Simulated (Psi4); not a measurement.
# CH2BClN: single-point calculation

CH2BClN, multiplicity 2, computed with SVWN5/6-311+G**, UKS (Psi4 1.11).

The geometry comes from this level: GFN2-xTB.

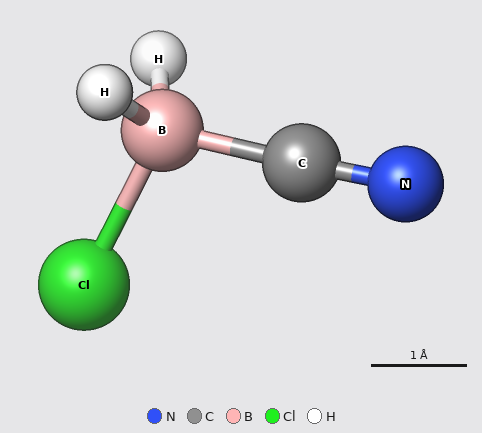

*The input geometry (ball-and-stick view, seen at a tilt).*

## Input (run.py)
```python
import psi4

psi4.set_memory(1600000000)
psi4.set_num_threads(1)
psi4.set_output_file('ch2bcln.out', False)

mol = psi4.geometry("""
0 2
N      0.748440    -1.948810     0.803570
C      0.407250    -0.921870     0.403380
B     -0.014820     0.476550    -0.120510
Cl    -1.756250     0.286900    -0.862510
H      0.712530     0.840480    -1.008000
H     -0.097150     1.266750     0.784080
symmetry c1
no_reorient
no_com
""")

options = {'basis': '6-311+G**', 'reference': 'uks', 'puream': True, 'e_convergence': 1e-09, 'd_convergence': 1e-08, 'scf_type': 'pk', 'dft_radial_points': 99, 'dft_spherical_points': 590, 'maxiter': 200}
psi4.set_options(options)

E = psi4.energy('scf', dft_functional={"name": "SVWN5", "x_functionals": {"LDA_X": {}}, "c_functionals": {"LDA_C_VWN": {}}}, molecule=mol)
print('E =', round(E, 9))
for k, v in sorted(psi4.core.scalar_variables().items()):
    print(f'{k:45s} {v:18.10f}')
```

Run on 1 thread of Intel Xeon (Granite Rapids), 192 GiB of memory available, shared host.

Run as:
```bash
python run.py
```

## Output
```
Psi4 1.11 release

   => Loading Basis Set <=

    Name: 6-311+G**
    Role: ORBITAL
    Keyword: BASIS

         ---------------------------------------------------------
                                   SCF
                              UKS Reference
                        1 Threads,   1525 MiB Core
         ---------------------------------------------------------

  ==> Geometry <==

    Molecular point group: c1
    Full point group: C1

    Geometry (in Angstrom), charge = 0, multiplicity = 2:

       Center              X                  Y                   Z               Mass
    ------------   -----------------  -----------------  -----------------  -----------------
         N            0.748440000000    -1.948810000000     0.803570000000    14.003074004430
         C            0.407250000000    -0.921870000000     0.403380000000    12.000000000000
         B           -0.014820000000     0.476550000000    -0.120510000000    11.009305360000
         CL          -1.756250000000     0.286900000000    -0.862510000000    34.968852682000
         H            0.712530000000     0.840480000000    -1.008000000000     1.007825032230
         H           -0.097150000000     1.266750000000     0.784080000000     1.007825032230

  Running in c1 symmetry.

  Rotational constants: A =      0.34814  B =      0.09276  C =      0.07457 [cm^-1]
  Rotational constants: A =  10437.07592  B =   2780.85812  C =   2235.43959 [MHz]
  Nuclear repulsion =  112.953645718112071

  Charge       = 0
  Multiplicity = 2
  Electrons    = 37
  Nalpha       = 19
  Nbeta        = 18

  ==> Algorithm <==

  SCF Algorithm Type is PK.
  DIIS enabled.
  MOM disabled.
  Fractional occupation disabled.
  Guess Type is SAD.
  Energy threshold   = 1.00e-09
  Density threshold  = 1.00e-08
  Integral threshold = 1.00e-12

  ==> Primary Basis <==

  Basis Set: 6-311+G**
    Blend: 6-311+G**
    Number of shells: 52
    Number of basis functions: 108
    Number of Cartesian functions: 112
    Spherical Harmonics?: true
    Max angular momentum: 2

  ==> DFT Potential <==

   => LibXC <=

    Version 7.1.2

   => Composite Functional: SVWN5 <=

    Slater exchange
    Vosko, Wilk & Nusair (VWN5)

    Deriv               =              1
    GGA                 =          FALSE
    Meta                =          FALSE

    Exchange Hybrid     =          FALSE
    MP2 Hybrid          =          FALSE

   => Exchange Functionals <=

    1.0000         XC_LDA_X

   => Correlation Functionals <=

    1.0000     XC_LDA_C_VWN

   => LibXC Density Thresholds  <==

    XC_LDA_C_VWN:  1.00E-15
    XC_LDA_X:  1.00E-15

   => Molecular Quadrature <=

    Radial Scheme          =       TREUTLER
    Pruning Scheme         =           NONE
    Nuclear Scheme         =       TREUTLER

    Blocking Scheme        =         OCTREE
    BS radius alpha        =              1
    Pruning alpha          =              1
    Radial Points          =             99
    Spherical Points       =            590
    Total Points           =         338361
    Total Blocks           =           2510
    Max Points             =            256
    Max Functions          =            103
    Weights Tolerance      =       1.00E-15

  ==> Integral Setup <==

  Using in-core PK algorithm.
   Calculation information:
      Number of atoms:                   6
      Number of AO shells:              52
      Number of primitives:             95
      Number of atomic orbitals:       112
      Number of basis functions:       108

      Integral cutoff                 1.00e-12
      Number of threads:                 1

  Performing in-core PK
  Using 34650882 doubles for integral storage.
  We computed 841647 shell quartets total.
  Whereas there are 950131 unique shell quartets.

  ==> DiskJK: Disk-Based J/K Matrices <==

    J tasked:                  Yes
    K tasked:                   No
    wK tasked:                  No
    Memory [MiB]:             1037
    Schwarz Cutoff:          1E-12

  Cached 50.0% of DFT collocation blocks in 0.104 [GiB].

  Minimum eigenvalue in the overlap matrix is 5.3622415436E-04.
  Reciprocal condition number of the overlap matrix is 6.6735870092E-05.
    Using symmetric orthogonalization.

  ==> Pre-Iterations <==

  SCF Guess: Superposition of Atomic Densities via on-the-fly atomic UHF (no occupation information).

   -------------------------
    Irrep   Nso     Nmo
   -------------------------
     A        108     108
   -------------------------
    Total     108     108
   -------------------------

  ==> Iterations <==

                        Total Energy        Delta E     RMS |[F,P]|

   @UKS iter SAD:  -575.94707495244177   -5.75947e+02   0.00000e+00
   @UKS iter   1:  -575.98900678924440   -4.19318e-02   8.38107e-03 DIIS/ADIIS
   @UKS iter   2:  -572.77282164403584    3.21619e+00   1.90250e-02 DIIS/ADIIS
   @UKS iter   3:  -576.17520393123812   -3.40238e+00   6.85393e-03 DIIS/ADIIS
   @UKS iter   4:  -576.36442136080564   -1.89217e-01   5.32957e-03 DIIS/ADIIS
   @UKS iter   5:  -576.43326514643491   -6.88438e-02   2.93203e-03 DIIS/ADIIS
   @UKS iter   6:  -576.50976630318678   -7.65012e-02   1.15672e-03 DIIS/ADIIS
   @UKS iter   7:  -576.51908984933607   -9.32355e-03   6.57494e-04 DIIS/ADIIS
   @UKS iter   8:  -576.52230663528803   -3.21679e-03   7.75222e-05 DIIS
   @UKS iter   9:  -576.52235200721475   -4.53719e-05   1.77553e-05 DIIS
   @UKS iter  10:  -576.52235388248550   -1.87527e-06   7.00870e-06 DIIS
   @UKS iter  11:  -576.52235415665473   -2.74169e-07   4.12847e-06 DIIS
   @UKS iter  12:  -576.52235434371232   -1.87058e-07   1.48392e-06 DIIS
   @UKS iter  13:  -576.52235436822207   -2.45097e-08   4.29813e-07 DIIS
   @UKS iter  14:  -576.52235436985973   -1.63766e-09   1.77619e-07 DIIS
   @UKS iter  15:  -576.52235437020238   -3.42652e-10   3.14720e-08 DIIS
   @UKS iter  16:  -576.52235437021272   -1.03455e-11   1.17251e-08 DIIS
   @UKS iter  17:  -576.52235437021295   -2.27374e-13   7.29227e-09 DIIS
  Energy and wave function converged.

  ==> Post-Iterations <==

   Electrons on quadrature grid:
      Nalpha   =   18.9999999578 ; deviation = -4.218e-08
      Nbeta    =   17.9999999486 ; deviation = -5.143e-08
      Ntotal   =   36.9999999064 ; deviation = -9.361e-08

   @Spin Contamination Metric:   1.428478430E-03
   @S^2 Expected:                7.500000000E-01
   @S^2 Observed:                7.514284784E-01
   @S   Expected:                5.000000000E-01
   @S   Observed:                5.000000000E-01

    Orbital Energies [Eh]
    ---------------------

    Alpha Occupied:

       1A   -100.405724     2A    -13.887756     3A     -9.829744
       4A     -9.204160     5A     -7.063477     6A     -7.061125
       7A     -7.053378     8A     -6.485377     9A     -0.855757
      10A     -0.801698    11A     -0.570731    12A     -0.435018
      13A     -0.413153    14A     -0.400754    15A     -0.346707
      16A     -0.342422    17A     -0.332145    18A     -0.315892
      19A     -0.313088

    Alpha Virtual:

      20A     -0.072433    21A     -0.044200    22A     -0.015348
      23A      0.010703    24A      0.020281    25A      0.022343
      26A      0.047873    27A      0.050707    28A      0.068759
      29A      0.077977    30A      0.080846    31A      0.083395
      32A      0.108381    33A      0.117165    34A      0.129732
      35A      0.131689    36A      0.141702    37A      0.168390
      38A      0.198615    39A      0.207247    40A      0.222659
      41A      0.266778    42A      0.276241    43A      0.290903
      44A      0.337802    45A      0.373273    46A      0.407657
      47A      0.430501    48A      0.455977    49A      0.478963
      50A      0.503295    51A      0.504694    52A      0.506894
      53A      0.609772    54A      0.655605    55A      0.669927
      56A      0.712476    57A      0.736052    58A      0.739377
      59A      0.779635    60A      0.825274    61A      0.841977
      62A      0.869040    63A      0.887391    64A      0.948613
      65A      0.967190    66A      0.983029    67A      0.999273
      68A      1.136393    69A      1.209692    70A      1.219757
      71A      1.274177    72A      1.307545    73A      1.391268
      74A      1.482738    75A      1.506319    76A      1.620346
      77A      1.731226    78A      1.831481    79A      1.913861
      80A      1.940031    81A      1.969031    82A      1.992387
      83A      2.092956    84A      2.152088    85A      2.170274
      86A      2.300571    87A      2.428076    88A      2.433323
      89A      2.477541    90A      2.622999    91A      2.669142
      92A      2.704524    93A      2.747093    94A      2.769363
      95A      2.772409    96A      2.928696    97A      3.308969
      98A      3.827247    99A      3.840545   100A      4.423007
     101A      9.499549   102A     14.484441   103A     23.977781
     104A     25.596978   105A     25.675762   106A     26.055868
     107A     35.677753   108A    215.338646

    Beta Occupied:

       1A   -100.402933     2A    -13.884563     3A     -9.829554
       4A     -9.201013     5A     -7.058772     6A     -7.056645
       7A     -7.051031     8A     -6.483349     9A     -0.849184
      10A     -0.788921    11A     -0.562213    12A     -0.426116
      13A     -0.393996    14A     -0.392206    15A     -0.337013
      16A     -0.331959    17A     -0.326461    18A     -0.305578

    Beta Virtual:

      19A     -0.292819    20A     -0.068183    21A     -0.035773
      22A     -0.012813    23A      0.012449    24A      0.022964
      25A      0.023426    26A      0.050563    27A      0.053665
      28A      0.071431    29A      0.080119    30A      0.081752
      31A      0.085538    32A      0.110549    33A      0.118559
      34A      0.131374    35A      0.139589    36A      0.144401
      37A      0.172030    38A      0.200946    39A      0.210178
      40A      0.223501    41A      0.270013    42A      0.284764
      43A      0.292835    44A      0.340912    45A      0.377068
      46A      0.417796    47A      0.433467    48A      0.468762
      49A      0.488793    50A      0.506932    51A      0.509274
      52A      0.512610    53A      0.613412    54A      0.661869
      55A      0.680583    56A      0.716061    57A      0.751184
      58A      0.755432    59A      0.788336    60A      0.833237
      61A      0.846228    62A      0.874903    63A      0.905216
      64A      0.956130    65A      0.973298    66A      0.988088
      67A      1.008659    68A      1.143662    69A      1.214054
      70A      1.227863    71A      1.282444    72A      1.325061
      73A      1.395722    74A      1.500319    75A      1.515811
      76A      1.637712    77A      1.747773    78A      1.846562
      79A      1.926794    80A      1.952242    81A      1.980153
      82A      2.002278    83A      2.103301    84A      2.170710
      85A      2.177272    86A      2.311096    87A      2.441166
      88A      2.459250    89A      2.494737    90A      2.631319
      91A      2.684331    92A      2.721047    93A      2.759190
      94A      2.774103    95A      2.775208    96A      2.932715
      97A      3.312268    98A      3.840576    99A      3.845452
     100A      4.427867   101A      9.506450   102A     14.488216
     103A     23.978249   104A     25.612512   105A     25.680793
     106A     26.060862   107A     35.682290   108A    215.341811

    Final Occupation by Irrep:
              A
    DOCC [    18 ]
    SOCC [     1 ]
    NA   [    19 ]
    NB   [    18 ]

  @UKS Final Energy:  -576.52235437021295

   => Energetics <=

    Nuclear Repulsion Energy =            112.9536457181120710
    One-Electron Energy =               -1018.2014501257052643
    Two-Electron Energy =                 371.2919764717706812
    DFT Exchange-Correlation Energy =     -42.5665264343904681
    Empirical Dispersion Energy =           0.0000000000000000
    VV10 Nonlocal Energy =                  0.0000000000000000
    Total Energy =                       -576.5223543702129518

  UHF NO Occupations:
  HONO-2 :   17  A 1.9997760
  HONO-1 :   18  A 1.9997357
  HONO-0 :   19  A 1.0000000
  LUNO+0 :   20  A 0.0002643
  LUNO+1 :   21  A 0.0002240
  LUNO+2 :   22  A 0.0001087
  LUNO+3 :   23  A 0.0000507

Computation Completed

Properties will be evaluated at   0.000000,   0.000000,   0.000000 [a0]

Properties computed using the SCF density matrix

 Multipole Moments:

 ------------------------------------------------------------------------------------
     Multipole            Electronic (a.u.)      Nuclear  (a.u.)        Total (a.u.)
 ------------------------------------------------------------------------------------

 L = 1.  Multiply by 2.5417464519 to convert [e a0] to [Debye]
 Dipole X            :         40.6247323          -40.8792925           -0.2545603
 Dipole Y            :         19.5620644          -18.5299174            1.0321470
 Dipole Z            :         13.7053162          -14.0668756           -0.3615595
 Magnitude           :                                                    1.1228773

 ------------------------------------------------------------------------------------

	total time  =         17 seconds =       0.28 minutes
```

## Standard output
```
E = -576.52235437
CURRENT ENERGY                                   -576.5223543702
CURRENT REFERENCE ENERGY                         -576.5223543702
DD SOLVATION ENERGY                                 0.0000000000
DFT FUNCTIONAL TOTAL ENERGY                      -576.5223543702
DFT TOTAL ENERGY                                 -576.5223543702
DFT VV10 ENERGY                                     0.0000000000
DFT XC ENERGY                                     -42.5665264344
GRID ELECTRONS ALPHA                               18.9999999578
GRID ELECTRONS BETA                                17.9999999486
GRID ELECTRONS TOTAL                               36.9999999064
NUCLEAR REPULSION ENERGY                          112.9536457181
ONE-ELECTRON ENERGY                             -1018.2014501257
PCM POLARIZATION ENERGY                             0.0000000000
PE ENERGY                                           0.0000000000
SCF ITERATION ENERGY                             -576.5223543702
SCF ITERATIONS                                     17.0000000000
SCF TOTAL ENERGY                                 -576.5223543702
TWO-ELECTRON ENERGY                               371.2919764718
XC GRID RADIAL POINTS                              99.0000000000
XC GRID SPHERICAL POINTS                          590.0000000000
XC GRID TOTAL POINTS                           338361.0000000000
```

## Key numbers

| quantity | value |
| --- | --- |
| outcome | converged |
| total energy | −576.522354 hartree |
| basis functions | 108 |
| ⟨S²⟩ | 0.751 |
| dipole moment | 2.85 D |
| wall time | 18 s |
| peak memory | 0.59 GiB |
